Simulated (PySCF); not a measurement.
**Run report: C4H8FNSi2, NMR shielding calculation**

System: C4H8FNSi2.
Method: GIAO PBE0/pcSseg-1 NMR shielding, non-relativistic, gas phase (PySCF 2.14.0).

The geometry comes from this level: GFN2-xTB. It belongs to a series of runs on one base structure; here: PBE0/pcSseg-1; aux def2-universal-jkfit. Figures and captions count atoms from 1; the log counts them from 0 in places.

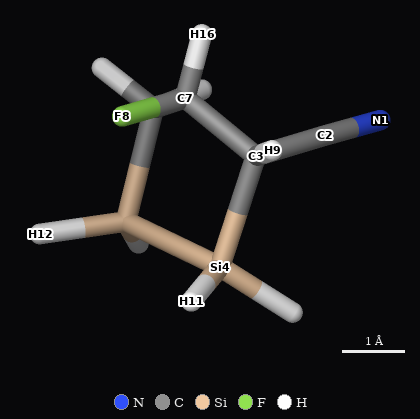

The structure as given in the input (stick view, seen at a tilt; atoms are numbered from 1 in the order of the input). Bond lengths as drawn: C–C 1.42 to 1.53 Å, C–F 1.39 Å, C–H 1.09 to 1.10 Å, C–N 1.15 Å, C–Si 1.92 to 1.95 Å, H–Si 1.47 Å and Si–Si 2.32 Å.

### The input
```
{"job": {"kind": "nmr", "xc": "PBE0", "basis": "pcSseg-1", "pop": false, "scf": {"aux": "def2-universal-jkfit"}}, "charge": 0, "multiplicity": 1}
N      2.885151    -0.618077     0.910248
C      2.068719    -0.380544     0.142525
C      1.029496    -0.058017    -0.777249
Si     0.276555     1.691170    -0.358475
Si    -1.412590     0.776857     0.944243
C     -0.812937    -1.026811     0.663932
C     -0.099164    -1.088721    -0.677242
F     -1.016525    -0.796100    -1.679930
H      1.443775    -0.077677    -1.788632
H      1.351344     2.481285     0.247189
H     -0.050267     2.303735    -1.649816
H     -2.776793     0.923032     0.428684
H     -1.423313     1.062339     2.381903
H     -0.106778    -1.332984     1.436289
H     -1.629586    -1.748277     0.665517
H      0.265314    -2.102265    -0.900596
```

The first line tells a small driver script what to run in PySCF; the rest is the geometry in Å.

Run as:
```bash
OMP_NUM_THREADS=1 python <driver script> task.json out
```

### What the program printed
```
final grid: 134256 points
cycle   1  E = -890.0790459920  dE =  9.185e-01  |g| = 6.276e-01  |ddm| = 3.693e+00
cycle   2  E = -889.9067588259  dE =  1.723e-01  |g| = 1.126e+00  |ddm| = 1.466e+00
cycle   3  E = -890.1517309255  dE = -2.450e-01  |g| = 2.046e-01  |ddm| = 1.012e+00
cycle   4  E = -890.1602841838  dE = -8.553e-03  |g| = 5.915e-02  |ddm| = 1.756e-01
cycle   5  E = -890.1609393053  dE = -6.551e-04  |g| = 1.639e-02  |ddm| = 5.246e-02
cycle   6  E = -890.1609894097  dE = -5.010e-05  |g| = 3.848e-03  |ddm| = 1.752e-02
cycle   7  E = -890.1609926709  dE = -3.261e-06  |g| = 8.709e-04  |ddm| = 4.354e-03
cycle   8  E = -890.1609928602  dE = -1.893e-07  |g| = 1.886e-04  |ddm| = 1.123e-03
cycle   9  E = -890.1609928688  dE = -8.632e-09  |g| = 6.342e-05  |ddm| = 2.709e-04
cycle  10  E = -890.1609928697  dE = -9.500e-10  |g| = 1.383e-05  |ddm| = 6.848e-05
converged SCF energy = -890.1609928697

GIAO shielding tensors (ppm)
atom      isotropic    diamagn.    paramagn.     s11        s22        s33       span
  0 N      -37.126     340.652    -377.779   -210.680   -180.818    280.118    490.798
  1 C       63.210     261.365    -198.155    -55.806    -49.431    294.868    350.674
  2 C      165.757     256.238     -90.481    148.670    160.177    188.422     39.752
  3 Si     406.355     879.810    -473.456    369.558    395.397    454.109     84.551
  4 Si     422.828     879.595    -456.767    398.989    407.036    462.460     63.471
  5 C      166.914     254.549     -87.635    150.477    157.732    192.533     42.056
  6 C       88.693     243.862    -155.169     59.445     75.762    130.872     71.427
  7 F      362.372     476.032    -113.660    341.347    368.117    377.652     36.304
  8 H       28.937      29.929      -0.992     24.930     26.487     35.395     10.465
  9 H       27.566      28.673      -1.107     23.948     25.562     33.187      9.238
 10 H       27.482      28.824      -1.343     23.738     24.883     33.823     10.085
 11 H       27.664      28.499      -0.835     23.881     25.036     34.076     10.194
 12 H       27.629      28.538      -0.909     24.324     24.700     33.863      9.539
 13 H       30.172      32.076      -1.904     25.524     28.046     36.945     11.421
 14 H       29.746      30.217      -0.471     24.798     27.238     37.203     12.405
 15 H       25.983      30.138      -4.155     23.345     24.760     29.845      6.500
```

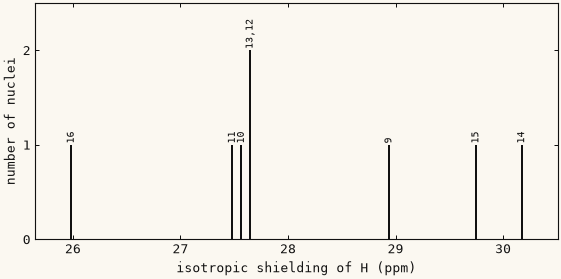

Isotropic shieldings of the hydrogen nuclei in this fixed geometry, labelled by atom number; shielding grows to the right, so chemical shift grows to the left. The least shielded is H16 (26.0 ppm), the most shielded H14 (30.2 ppm).

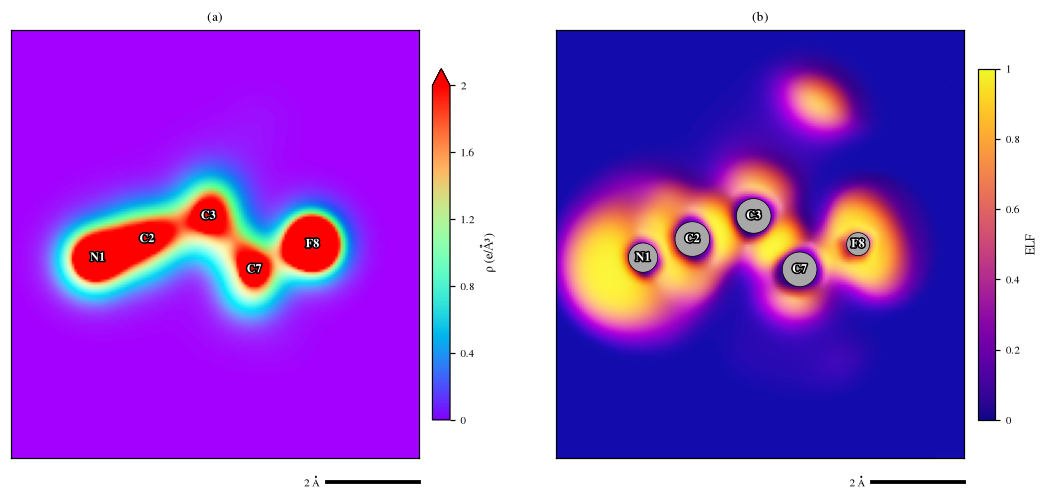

(a) electron density; (b) ELF on the plane of atoms C2, C3 and C7. Grey discs, where drawn, cover atomic cores. Atoms in the plane: N, C and F. C–C (1.42 Å): ρ at the midpoint is about 1.9 e/Å³; the ELF peaks at about 0.95 between the atoms, which marks a shared electron pair.

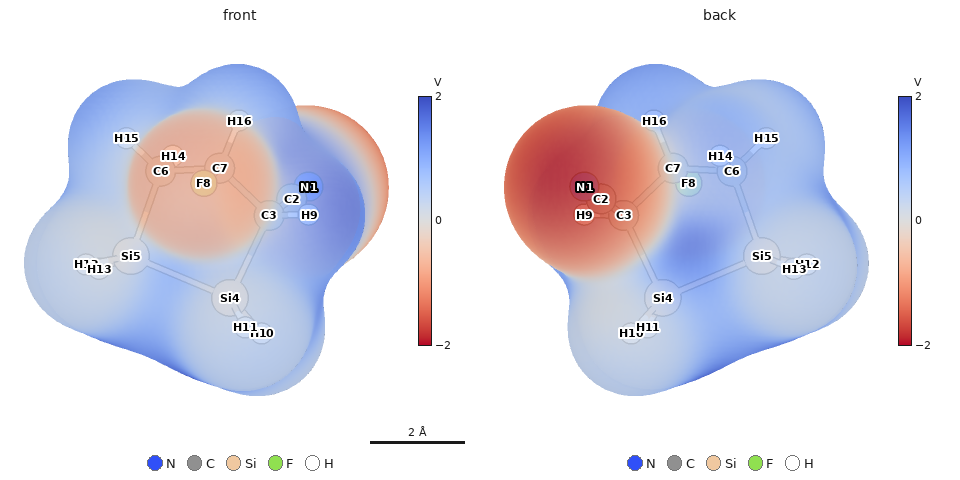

The molecular electrostatic potential painted on the density surface at 0.002 e/bohr³, seen face on and from behind; the colour scale runs from red (negative) to blue (positive). Its dipole moment is 2.54 D.

### Key numbers

- outcome: converged
- total energy: −890.160993 hartree
- HOMO: −8.37 eV
- LUMO: −0.55 eV
- dipole moment: 2.54 D
- isotropic shielding, N: −37.1 ppm
- isotropic shielding, C: 63.2 to 166.9 ppm
- isotropic shielding, Si: 406.4 to 422.8 ppm
- isotropic shielding, F: 362.4 ppm
- isotropic shielding, H: 26.0 to 30.2 ppm
- hardware: 1 CPU thread, shared host
- wall time: 79 s
- peak memory: 0.9 GiB

### Notes

Settings chosen away from the usual ones: PBE0/pcSseg-1; aux def2-universal-jkfit.

Hardware: one thread of AMD EPYC. The machine was shared with other jobs.
